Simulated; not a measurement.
## Run report: WH$_{6}$SClOF, geometry relaxation (part 1 of 2)

The run: geometry relaxation of WH$_{6}$SClOF. Method and program: RHF/def2-SVP.

The run did not end well. The input holds or restrains some coordinates. It belongs to a series of runs on one base structure; here: pulled along the bonds that form and break, towards end B.

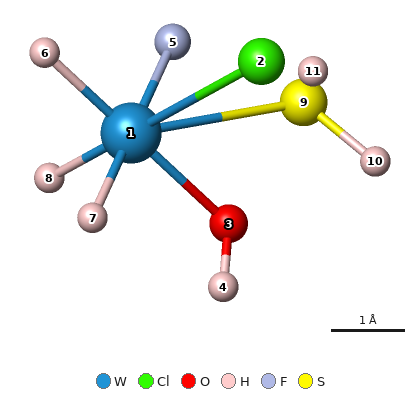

Fig. 1: The structure as given in the input (ball-and-stick view, seen at a tilt; atoms are numbered from 1 in the order of the input). Sticks mark near contacts.

### What the run reported

```json
{"quantity": "outcome", "value": "not converged"}
{"quantity": "hardware", "value": "2 threads of Intel Xeon (Granite Rapids), 32 GiB of memory available, shared host"}
{"quantity": "wall time", "value": "49 s (CPU time 93 s)"}
{"quantity": "peak memory", "value": "0.39 GiB"}
```

### What went wrong

The run did not converge: “geometry relaxation did not converge after 25 steps: max|allowed force component| = 1.46e0 eV/Å without the restraints, 7.71e-1 eV/Å with the forces of `relax.restrain` added, the figure compared with `relax.f_tol` (threshold 1.5e-1). Raise `relax.max_steps` over both its present limit and 25, loosen `relax.f_tol`, or start from a geometry closer to equilibrium …” Its last values are not results.

### Input file
```yaml
crystal:
  periodic: [false, false, false]
  atoms:
    - { symbol: W, position_ang: [0.0, 0.0, 0.0] }
    - { symbol: Cl, position_ang: [0.0, 0.0, 2.74] }
    - { symbol: O, position_ang: [1.94, 0.0, 0.0] }
    - { symbol: H, position_ang: [2.2771, -0.9519, -0.0197] }
    - { symbol: F, position_ang: [0.0, 1.85, 0.0] }
    - { symbol: H, position_ang: [-1.72, 0.0, 0.0] }
    - { symbol: H, position_ang: [0.0, -1.72, 0.0] }
    - { symbol: H, position_ang: [0.0, 0.0, -1.72] }
    - { symbol: S, position_ang: [1.7875, 1.8621, 0.8577] }
    - { symbol: H, position_ang: [2.8002, 1.2341, 1.5926] }
    - { symbol: H, position_ang: [1.0638, 1.1082, 2.1767] }
basis:
  gaussian: { orbitals: def2-SVP }
hamiltonian:
  xc: hf
relax:
  f_tol: 0.15
  max_steps: 25
  restrain:
    - { distance: [0, 8], at: 2.42, k: 30.0 }
    - { distance: [10, 1], at: 1.37, k: 30.0 }
    - { distance: [0, 1], at: 3.59, k: 30.0 }
    - { distance: [10, 8], at: 2.6, k: 30.0 }
```

Command:
```bash
dft run input.yaml --threads 2 --pin off --max-ram 3072MiB --backend cpu --events-out ev --progress --plain --runs-dir out
```

### Output
```
The last accepted step is kept in [file] (removed where the run ends without a failure and the disk answers)
Engine: dft, x86_64-unknown-linux-gnu
Functional definition: HF
  exchange = exact_x
  correlation = 0
1306 factors; integrals over basis functions are off by at most 3.9e-4 eV
mean field evaluation 1: about -29934.1679 eV, gradient 6.2e1 eV
mean field evaluation 2: about -29934.4544 eV, gradient 6.3e1 eV
mean field evaluation 4: about -29943.4718 eV, gradient 1.4e1 eV
mean field evaluation 8: about -29944.2572 eV, gradient 2.2e0 eV
mean field evaluation 16: about -29944.4169 eV, gradient 1.7e-1 eV
mean field evaluation 32: about -29944.0478 eV, gradient 2.1e0 eV
mean field evaluation 64: about -29944.1323 eV, gradient 1.4e0 eV
mean field evaluation 96: about -29942.7262 eV, gradient 1.9e0 eV
mean field evaluation 128: about -29921.2552 eV, gradient 7.4e1 eV
mean field evaluation 160: about -29936.0701 eV, gradient 1.7e1 eV
mean field evaluation 192: about -29942.9184 eV, gradient 1.8e0 eV
mean field evaluation 224: about -29942.7057 eV, gradient 1.0e0 eV
mean field -29944.41928590 eV, -1100.4371117005 hartree, gradient 2.5e-5 eV, S^2 0.000000; 1 other end points of the search recorded, 0 dependent functions left out
the calculation of the forces begins
reference -29944.41928590 eV, -1100.4371117005 hartree; 35, 35 occupied and 91, 91 virtual orbitals, 1306 factors
relax step   1: F+E_penalty+E_count = -29944.41928590 eV  Δ(F+E_penalty+E_count) = +0.000e0 eV  max|allowed force component| = 6.674e0 eV/Å  E_restraint = 25.86839328 eV  max|allowed force component, restraints' pulls added| = 2.392e1 eV/Å  Δτ_max = 0.0000 Å  (327 SCF iters, accepted)
  distance W 0 - S 8 = 2.7200 Å
  distance H 10 - Cl 1 = 1.6362 Å
  distance W 0 - Cl 1 = 2.7400 Å
  distance H 10 - S 8 = 1.6828 Å
these checks for a lower state are left out or cut short: starts, cluster_reference, orbital_swaps, neighbouring_geometries, increment
1306 factors; integrals over basis functions are off by at most 3.4e-4 eV
mean field -29944.98045857 eV, -1100.4577344156 hartree, gradient 4.7e-5 eV, S^2 0.000000; 0 other end points of the search recorded, 0 dependent functions left out
[... from here on the field's lines of each further geometry are left out, up to the last ...]
relax step   2: F+E_penalty+E_count = -29944.98045857 eV  Δ(F+E_penalty+E_count) = -5.612e-1 eV  max|allowed force component| = 5.037e0 eV/Å  E_restraint = 11.86482983 eV  max|allowed force component, restraints' pulls added| = 1.749e1 eV/Å  Δτ_max = 0.1948 Å  (93 SCF iters, accepted)
relax step   3: F+E_penalty+E_count = -29945.88901557 eV  Δ(F+E_penalty+E_count) = -9.086e-1 eV  max|allowed force component| = 5.308e0 eV/Å  E_restraint = 4.33316170 eV  max|allowed force component, restraints' pulls added| = 9.949e0 eV/Å  Δτ_max = 0.1948 Å  (84 SCF iters, accepted)
relax step   4: F+E_penalty+E_count = -29948.25431433 eV  Δ(F+E_penalty+E_count) = -2.365e0 eV  max|allowed force component| = 3.972e0 eV/Å  E_restraint = 0.77987967 eV  max|allowed force component, restraints' pulls added| = 4.786e0 eV/Å  Δτ_max = 0.1946 Å  (63 SCF iters, accepted)
relax step   5: F+E_penalty+E_count = -29950.76426474 eV  Δ(F+E_penalty+E_count) = -2.510e0 eV  max|allowed force component| = 2.727e0 eV/Å  E_restraint = 0.12971453 eV  max|allowed force component, restraints' pulls added| = 2.727e0 eV/Å  Δτ_max = 0.1950 Å  (53 SCF iters, accepted)
relax step   6: F+E_penalty+E_count = -29952.14411318 eV  Δ(F+E_penalty+E_count) = -1.380e0 eV  max|allowed force component| = 2.014e0 eV/Å  E_restraint = 0.05063913 eV  max|allowed force component, restraints' pulls added| = 2.014e0 eV/Å  Δτ_max = 0.1949 Å  (51 SCF iters, accepted)
relax step   7: F+E_penalty+E_count = -29952.78515314 eV  Δ(F+E_penalty+E_count) = -6.410e-1 eV  max|allowed force component| = 1.341e0 eV/Å  E_restraint = 0.02803493 eV  max|allowed force component, restraints' pulls added| = 1.540e0 eV/Å  Δτ_max = 0.1950 Å  (53 SCF iters, accepted)
relax step   8: F+E_penalty+E_count = -29952.98453383 eV  Δ(F+E_penalty+E_count) = -1.994e-1 eV  max|allowed force component| = 2.117e0 eV/Å  E_restraint = 0.00291807 eV  max|allowed force component, restraints' pulls added| = 1.951e0 eV/Å  Δτ_max = 0.1945 Å  (47 SCF iters, accepted)
relax step   9: F+E_penalty+E_count = -29953.09141123 eV  Δ(F+E_penalty+E_count) = -1.069e-1 eV  max|allowed force component| = 1.550e0 eV/Å  E_restraint = 0.02103403 eV  max|allowed force component, restraints' pulls added| = 8.707e-1 eV/Å  Δτ_max = 0.2000 Å  (54 SCF iters, accepted)
relax step  10: F+E_penalty+E_count = -29953.09712618 eV  Δ(F+E_penalty+E_count) = -5.715e-3 eV  max|allowed force component| = 1.754e0 eV/Å  E_restraint = 0.01479850 eV  max|allowed force component, restraints' pulls added| = 9.591e-1 eV/Å  Δτ_max = 0.1255 Å  (46 SCF iters, accepted)
relax step  11: F+E_penalty+E_count = -29953.12641304 eV  Δ(F+E_penalty+E_count) = -2.929e-2 eV  max|allowed force component| = 1.538e0 eV/Å  E_restraint = 0.02431308 eV  max|allowed force component, restraints' pulls added| = 4.278e-1 eV/Å  Δτ_max = 0.1575 Å  (47 SCF iters, accepted)
relax step  12: F+E_penalty+E_count = -29953.19409761 eV  Δ(F+E_penalty+E_count) = -6.768e-2 eV  max|allowed force component| = 1.368e0 eV/Å  E_restraint = 0.03446604 eV  max|allowed force component, restraints' pulls added| = 4.256e-1 eV/Å  Δτ_max = 0.1815 Å  (46 SCF iters, accepted)
relax step  13: F+E_penalty+E_count = -29953.28122631 eV  Δ(F+E_penalty+E_count) = -8.713e-2 eV  max|allowed force component| = 1.199e0 eV/Å  E_restraint = 0.04701094 eV  max|allowed force component, restraints' pulls added| = 5.811e-1 eV/Å  Δτ_max = 0.1949 Å  (48 SCF iters, accepted)
relax step  14: F+E_penalty+E_count = -29953.39277467 eV  Δ(F+E_penalty+E_count) = -1.115e-1 eV  max|allowed force component| = 1.358e0 eV/Å  E_restraint = 0.03858125 eV  max|allowed force component, restraints' pulls added| = 9.567e-1 eV/Å  Δτ_max = 0.1970 Å  (47 SCF iters, accepted)
relax step  15: F+E_penalty+E_count = -29953.53862585 eV  Δ(F+E_penalty+E_count) = -1.459e-1 eV  max|allowed force component| = 1.579e0 eV/Å  E_restraint = 0.02730543 eV  max|allowed force component, restraints' pulls added| = 1.136e0 eV/Å  Δτ_max = 0.1940 Å  (47 SCF iters, accepted)
relax step  16: F+E_penalty+E_count = -29953.71686332 eV  Δ(F+E_penalty+E_count) = -1.782e-1 eV  max|allowed force component| = 1.449e0 eV/Å  E_restraint = 0.03471539 eV  max|allowed force component, restraints' pulls added| = 1.181e0 eV/Å  Δτ_max = 0.1957 Å  (47 SCF iters, accepted)
relax step  17: F+E_penalty+E_count = -29953.87766356 eV  Δ(F+E_penalty+E_count) = -1.608e-1 eV  max|allowed force component| = 1.330e0 eV/Å  E_restraint = 0.05006474 eV  max|allowed force component, restraints' pulls added| = 1.045e0 eV/Å  Δτ_max = 0.1973 Å  (48 SCF iters, accepted)
relax step  18: F+E_penalty+E_count = -29953.97180841 eV  Δ(F+E_penalty+E_count) = -9.414e-2 eV  max|allowed force component| = 1.268e0 eV/Å  E_restraint = 0.05668749 eV  max|allowed force component, restraints' pulls added| = 1.201e0 eV/Å  Δτ_max = 0.1940 Å  (48 SCF iters, accepted)
relax step  19: F+E_penalty+E_count = -29953.98221279 eV  Δ(F+E_penalty+E_count) = -1.040e-2 eV  max|allowed force component| = 2.302e0 eV/Å  E_restraint = 0.06077777 eV  max|allowed force component, restraints' pulls added| = 2.302e0 eV/Å  Δτ_max = 0.1961 Å  (52 SCF iters, accepted)
relax step  20: F+E_penalty+E_count = -29954.01769354 eV  Δ(F+E_penalty+E_count) = -3.548e-2 eV  max|allowed force component| = 1.953e0 eV/Å  E_restraint = 0.04642248 eV  max|allowed force component, restraints' pulls added| = 1.953e0 eV/Å  Δτ_max = 0.1909 Å  (46 SCF iters, accepted)
relax step  21: F+E_penalty+E_count = -29954.15152802 eV  Δ(F+E_penalty+E_count) = -1.338e-1 eV  max|allowed force component| = 1.532e0 eV/Å  E_restraint = 0.03626594 eV  max|allowed force component, restraints' pulls added| = 6.213e-1 eV/Å  Δτ_max = 0.1660 Å  (47 SCF iters, accepted)
relax step  22: F+E_penalty+E_count = -29954.18827359 eV  Δ(F+E_penalty+E_count) = -3.675e-2 eV  max|allowed force component| = 2.069e0 eV/Å  E_restraint = 0.02321884 eV  max|allowed force component, restraints' pulls added| = 1.542e0 eV/Å  Δτ_max = 0.1950 Å  (50 SCF iters, accepted)
relax step  23: F+E_penalty+E_count = -29954.36535116 eV  Δ(F+E_penalty+E_count) = -1.771e-1 eV  max|allowed force component| = 2.044e0 eV/Å  E_restraint = 0.02126180 eV  max|allowed force component, restraints' pulls added| = 1.852e0 eV/Å  Δτ_max = 0.1950 Å  (55 SCF iters, accepted)
the calculation of the forces begins
reference -29954.44624424 eV, -1100.8055956230 hartree; 35, 35 occupied and 91, 91 virtual orbitals, 1307 factors
relax step  24: F+E_penalty+E_count = -29954.44624424 eV  Δ(F+E_penalty+E_count) = -8.089e-2 eV  max|allowed force component| = 2.046e0 eV/Å  E_restraint = 0.03528078 eV  max|allowed force component, restraints' pulls added| = 2.046e0 eV/Å  Δτ_max = 0.1120 Å  (53 SCF iters, accepted)
  distance W 0 - S 8 = 2.4456 Å
  distance H 10 - Cl 1 = 1.3319 Å
  distance W 0 - Cl 1 = 3.6051 Å
  distance H 10 - S 8 = 2.5958 Å
these checks for a lower state are left out or cut short: starts, cluster_reference, orbital_swaps, neighbouring_geometries, increment
1307 factors; integrals over basis functions are off by at most 1.0e-3 eV
mean field evaluation 448: about -29954.5831 eV, gradient 1.4e0 eV
mean field -29954.59619629 eV, -1100.8111062592 hartree, gradient 2.6e-5 eV, S^2 0.000000; 0 other end points of the search recorded, 0 dependent functions left out
the calculation of the forces begins
reference -29954.59619629 eV, -1100.8111062592 hartree; 35, 35 occupied and 91, 91 virtual orbitals, 1307 factors
relax step  25: F+E_penalty+E_count = -29954.59619629 eV  Δ(F+E_penalty+E_count) = -1.500e-1 eV  max|allowed force component| = 1.462e0 eV/Å  E_restraint = 0.04000733 eV  max|allowed force component, restraints' pulls added| = 7.713e-1 eV/Å  Δτ_max = 0.2000 Å  (59 SCF iters, accepted)
```

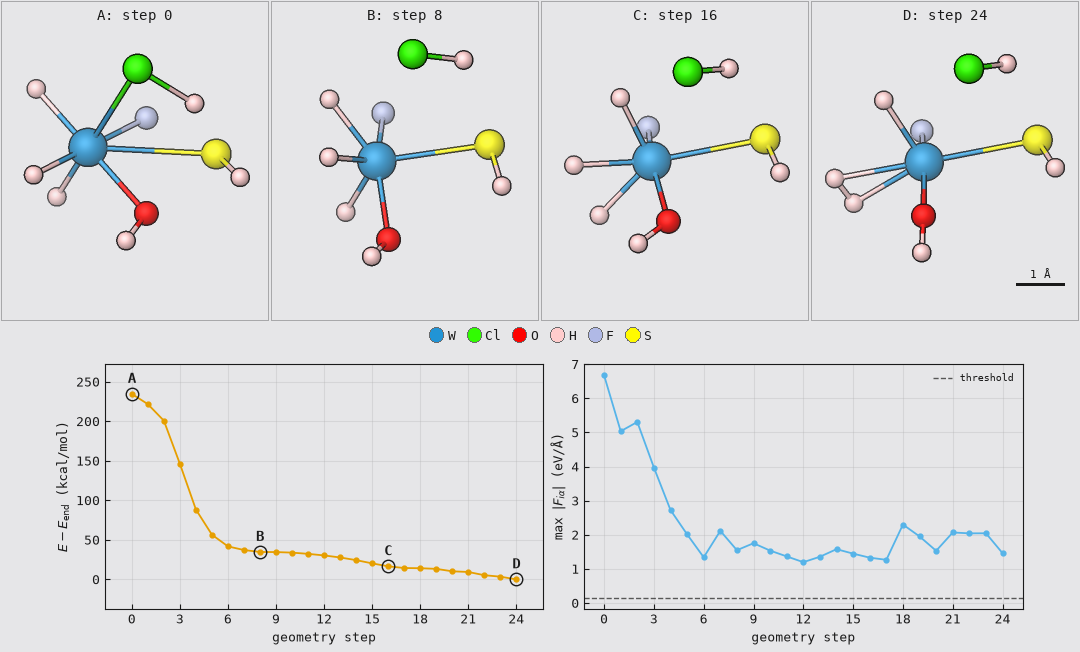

Fig. 2: Frames of the restrained relaxation (ball-and-stick view, seen at a tilt) above the curves, on which the letters mark them (the first geometry is step 0 here and step 1 in the log).

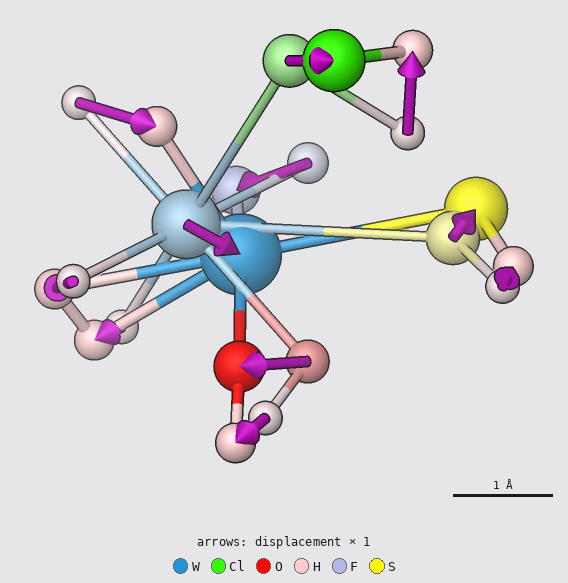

Fig. 3: Start (faint) and end (solid) with the displacements as pink arrows, at true length (ball-and-stick view, seen at a tilt). The two geometries are laid on each other by the best rigid fit. The relaxation stopped without meeting its thresholds, so the last structure isn't shown to be converged. The atom that moves furthest after the best rigid fit is H7 (1.62 Å). By element the largest moves are H 1.62 Å, F 1.12 Å, O 0.92 Å, Cl 0.81 Å, W 0.70 Å, S 0.46 Å. Distances before and after: H7–H8 2.432 → 0.811 Å, W1–Cl2 2.740 → 3.608 Å, Cl2–H11 1.636 → 1.326 Å, W1–S9 2.720 → 2.440 Å. Bonds break: W1–Cl2 (2.74 → 3.61 Å). Among the angles that change: F5–W1–H7 180.0° → 87.1°, O3–W1–H6 180.0° → 100.3°, O3–W1–F5 90.0° → 161.9°. Over 24 geometry steps the energy falls by 234.7 kcal/mol. The largest force component goes from 6.7 to 1.5 eV/Å. (Atoms are counted from 1 in the order of the input.)

```
  distance W 0 - S 8 = 2.4401 Å
  distance H 10 - Cl 1 = 1.3258 Å
  distance W 0 - Cl 1 = 3.6075 Å
  distance H 10 - S 8 = 2.5991 Å
Unfinished report: {"positions_ang":[[0.4661683662296224,0.4733504018397021,-0.15772610686937602],[0.5932002170520659,-0.24012409052450207,3.3762757827713195],[1.7127948827982682,-0.847770474758288,0.050058504150470404],[2.4078340561367844,-1.4750370798167591,-0.10518275660415527],[-0.5790011745287529,1.8124565597721292,-0.9092882868332735],[-0.7888741248085037,-0.14634850189983706,0.7840302371451273],[-0.5488852216164494,-0.7830153840214535,-1.2247573030957326],[-0.07685481499486743,-0.34721716157342614,-1.7202941632742925],[1.6237549563636051,2.2981619973038385,0.9754979706964283],[2.644098056642951,1.5966001724133558,1.5065663002846197],[0.694364800725276,1.041443561265239,3.0521198216288643]],"unchecked":["starts","cluster_reference","orbital_swaps","neighbouring_geometries","increment"],"mean_field":{"relativity":"none","state":{"energy":{"ev":-29954.59619629379,"hartree":-1100.81110625925},"converged":true,"gradient_ev":0.000026232732737757845,"stability":{"kind":"minimum","curvature_ev":6.868927627197771},"curvature_floor_ev":0.00030000000000000003,"spin_squared":1.4210854715202004e-14},"others":[],"fillings":{"estimated":0,"unestimated":0,"tried":0,"untried":0,"excluded_magnetic_sites":0},"n_dropped_functions":0,"n_trapped_functions":0,"passes":{"evaluations":5,"products":54},"factors":{"origin":"Cholesky decomposition","count":1307,"bound_ev":0.0009972133877127975},"gradient_stop_ev":0.00009,"reference_kind":"stationary","symmetry":{"irreps":["A"],"axes":[[0.9990178492408409,0.023556219883757695,-0.03752920733232472],[-0.022343743796050752,0.9992250093004519,0.032405831291426164],[0.038263481433097546,-0.03153546088611977,0.9987699538408826]],"occupied":[{"A":35},{"A":35}]},"held":{"pivots":1306,"left_out":0,"joined":1},"density_repulsion":{"missed_ev":0.00002373922135339385,"excess_ev":3.126083586586429e-7,"most_excess_ev":0.00018899999999999999,"are_drawn_again":false,"n_first_factors":1307,"energy_change_ev":0.0,"n_dropped_ends":0}},"factors":{"origin":"Cholesky decomposition","count":1307,"bound_ev":0.0009972133877127975},"n_frozen":0,"n_occupied":[35,35],"n_virtual":[91,91],"reference":{"ev":-29954.59619629379,"hartree":-1100.81110625925},"total":{"ev":-29954.59619629379,"hartree":-1100.81110625925},"forces_ev_per_angstrom":[[-0.19421547946500894,0.024111390110622504,-0.0244107049992382],[0.1480176148130102,1.337816244298778,0.16959172506117387],[0.27278215113999804,-0.17803680055028656,-0.2080803319941987],[-0.29351382719392,0.2698027126243467,0.1296157886658899],[-0.04332167135880373,-0.12913785942500589,-0.0021458547010744606],[0.22230442593149394,0.04108055099048482,-0.30267884701476644],[-0.2717193441357387,0.23030118850047157,0.03987168481807508],[0.012314344995104252,-0.5042683852917998,-0.43113135319837337],[0.5094789655528278,0.22595011167533127,0.4100186887607422],[-0.23057750649435607,0.1442044569611534,-0.13641139898802282],[-0.13154967378526933,-1.4618236098898447,0.35576060358944234]],"charge_distribution":{"dipole_moment_e_ang":[0.4260254111343911,-0.8398642403000505,-0.5277549280050767],"mulliken_charges_e":[1.326874546449865,-0.18199789368334507,-0.5887584989398782,0.2485914566980234,-0.5056838782434365,-0.2075422143238168,0.06500551027493162,0.011336872905395201,-0.4483594430030955,0.08587689186382508,0.19465665000156918],"lowdin_charges_e":[-0.44874103041989066,0.10548209509989448,0.10870073958323978,0.020104035556016697,-0.05079875230808284,-0.08222551810939915,0.10597432701728848,0.07723011550502212,0.1603804398793205,-0.000040561491082335976,0.003934109687669274]},"n_threads":2,"memory_gib":2.556818182580173,"seconds":{"hamiltonian":1.588914457,"orbitals":0.0,"second_order":0.0,"solver_start":0.0,"cycles":0.0,"cycle":0.0,"perturbative":0.0,"full_ci_increment":0.0,"forces":0.0}}
this run last wrote the structure of step 25 to [file]
Error: geometry relaxation did not converge after 25 steps: max|allowed force component| = 1.46e0 eV/Å without the restraints, 7.71e-1 eV/Å with the forces of `relax.restrain` added, the figure compared with `relax.f_tol` (threshold 1.5e-1). Raise `relax.max_steps` over both its present limit and 25, loosen `relax.f_tol`, or start from a geometry closer to equilibrium; or lower a very stiff `relax.restrain[].k`, which can take fewer steps but ends farther from `at`. Where this run's directory can be resumed (`checkpoint.write`), a resume goes on for up to `relax.max_steps` more
```

### Trajectory as extended XYZ (Å, eV, eV/Å), 25 frames, from step=1 to step=25
```
11
Properties=species:S:1:pos:R:3:forces:R:3 step=1 energy=-29944.41929
W     0.0000    0.0000    0.0000    0.7858  -2.0798   0.4762
Cl    0.0000    0.0000    2.7400    0.6249   0.5386  -0.5056
O     1.9400    0.0000    0.0000    1.7481  -6.6742  -1.9729
H     2.2771   -0.9519   -0.0197   -0.0159   2.2258  -0.4016
F     0.0000    1.8500    0.0000   -4.6940   5.0751  -3.0955
H    -1.7200    0.0000    0.0000   -0.6462  -0.2717   0.0314
H     0.0000   -1.7200    0.0000    0.0948  -0.5283   0.2937
H     0.0000    0.0000   -1.7200   -0.1605   0.1949   0.6993
S     1.7875    1.8621    0.8577    3.4687   0.2018   5.9929
H     2.8002    1.2341    1.5926   -0.0251   1.1159  -1.1217
H     1.0638    1.1082    2.1767   -1.1806   0.2019  -0.3961
11
Properties=species:S:1:pos:R:3:forces:R:3 step=2 energy=-29944.98046
W     0.0525    0.0386   -0.1272   -0.6217  -1.5394   1.7960
Cl    0.0202    0.0201    2.9066    1.9092   1.9206  -1.3023
O     1.9605   -0.0416   -0.0235    1.7996  -5.0374  -1.3728
H     2.2847   -0.9538   -0.0243    0.6538   0.5422  -0.2805
F    -0.0389    1.9006   -0.0326   -4.9883   4.4180  -2.7760
H    -1.7221   -0.0025   -0.0010    0.2666  -0.3160   0.4112
H     0.0017   -1.7221    0.0018    0.0329   0.1613   0.3534
H    -0.0012    0.0026   -1.7238    0.1684   0.3237  -1.5770
S     1.8306    1.8738    0.7577    3.2855   0.1126   4.8131
H     2.7979    1.2483    1.5768   -0.2505   1.0842  -1.4034
H     0.9626    1.0184    2.3169   -2.2557  -1.6697   1.3384
```
